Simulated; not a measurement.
## Computed against measured: atomisation enthalpy at 298 K

10 molecules holding an element past argon; the atomisation enthalpy at 298 K in kJ/mol, computed less measured. Shapes, held fixed at every level: PBE0-D4/def2-TZVP. Flexible molecules stand in one conformer, not always the lowest. Thermal terms are harmonic and unscaled (PBE0-D4/def2-TZVP); the spin-orbit lowering of the free atoms is taken from their spectra. Programs: an electronic-structure code. Measured values: Active Thermochemical Tables, CRC Handbook of Chemistry and Physics, NIST-JANAF tables.

Levels: A = SPW92/def2-TZVPP; B = MP2/def2-TZVPP; C = CCSD(T)/def2-SVP; D = CCSD/def2-TZVPP.

```json
{"molecule": "IBr (iodine monobromide)", "from tabulated heats": "178", "A": "+70", "B": "-14", "C": "-65", "D": "-46"}
{"molecule": "HI (hydrogen iodide)", "from tabulated heats": "298", "A": "+45", "B": "-12", "C": "-31", "D": "-14"}
{"molecule": "BI3 (SMILES IB(I)I)", "from tabulated heats": "819", "A": "+253", "B": "+100", "C": "-40", "D": "-36"}
{"molecule": "BiCl3 (bismuth trichloride)", "from tabulated heats": "837", "A": "+309", "B": "+63", "C": "-116", "D": "-29"}
{"molecule": "SbBr3 (antimony bromide)", "from tabulated heats": "792", "A": "+212", "B": "-24", "C": "-162", "D": "-104"}
{"molecule": "SiH2Br2 (dibromosilane)", "from tabulated heats": "1300", "A": "+167", "B": "-8", "C": "-114", "D": "-55"}
{"molecule": "CHBr2F (dibromofluoromethane)", "from tabulated heats": "1417", "A": "+336", "B": "+17", "C": "-126", "D": "-98"}
{"molecule": "GeI4 (germanium tetraiodide)", "from tabulated heats": "856", "A": "+236", "B": "+71", "C": "-129", "D": "-71"}
{"molecule": "C3H6I2 (SMILES CC(I)CI)", "from tabulated heats": "3637", "A": "+560", "B": "-25", "C": "-202", "D": "-162"}
{"molecule": "C3H7I (SMILES CC(C)I)", "from tabulated heats": "3824", "A": "+530", "B": "-50", "C": "-178", "D": "-144"}
```

**Question.** Which level does best on this set, which worst, and which err to one side?

**Answer.** 
| level | kind | mean error | mean absolute error | worst case |
| --- | --- | --- | --- | --- |
| SPW92/def2-TZVPP | LDA | +271.8 | 271.8 | C3H6I2 |
| MP2/def2-TZVPP | perturbation theory | +11.8 | 38.4 | BI3 |
| CCSD(T)/def2-SVP | coupled cluster or CI | -116.3 | 116.3 | C3H6I2 |
| CCSD/def2-TZVPP | coupled cluster or CI | -75.9 | 75.9 | C3H6I2 |

On this set MP2/def2-TZVPP has the smallest mean absolute error and SPW92/def2-TZVPP the largest. SPW92/def2-TZVPP is too high in 10 of 10; CCSD(T)/def2-SVP is too low in 10 of 10; CCSD/def2-TZVPP is too low in 10 of 10. The heats of BiCl3, SbBr3, GeI4, C3H6I2, C3H7I come from older tables and can be uncertain by 10 kJ/mol or more. The molecules' own spin-orbit binding is left out, so errors for heavy halides read too negative. The tabulated values of BI3, SiH2Br2 are in doubt (older tables, estimates, or at odds with other calculations) and kept here. Over the 8 molecules whose values aren't doubted the mean absolute errors are A 287.2; B 34.5; C 126.1; D 83.5. For SPW92/def2-TZVPP the error grows with the size of the molecule. Correlated wave functions converge slowly with the basis. CCSD also lacks the triples, which bind further. For atoms past krypton def2 sets carry core potentials with scalar relativity. Relativity is left out for Br, Ge. Outer-core shells of Bi, Br, Ge, I, Sb are correlated in most correlated rows, in sets that cover them unevenly. The set is small.

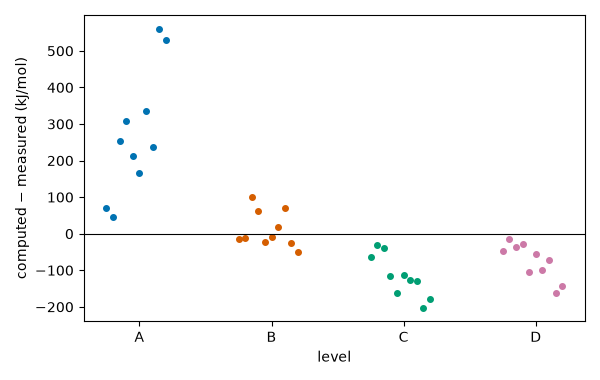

Errors of each level, one point a molecule.

Time and hardware: 40 timed runs behind this (inputs of 2 to 11 atoms) took 0.25 s to 2.6 min of wall time each (median 4.3 s), on 2 to 4 threads of various AMD EPYC, Arm Neoverse and Intel Xeon processors (where recorded), plus one NVIDIA H100 GPU for 7 of the runs. For example: CCSD(T)/def2-SVP single point (10 runs), 0.35 to 10 s each on 2 to 4 threads, plus one NVIDIA H100 GPU for 2 of the runs; CCSD(T)/def2-TZVPP single point (10 runs), 0.8 s to 2.6 min each on 2 to 4 threads, plus one NVIDIA H100 GPU for 2 of the runs; PBE0-D4/def2-TZVP vibrational analysis (10 runs), 3.6 s to 2.3 min each on 2 to 4 threads, plus one NVIDIA H100 GPU for 2 of the runs. Launch command of the longest: `dft run in.yaml --threads 4 --pin off --events-out ev --progress --plain --max-ram 10444MiB`. Each time covers all that its run computed. Some hosts and some GPUs were shared, and the program was a development build.
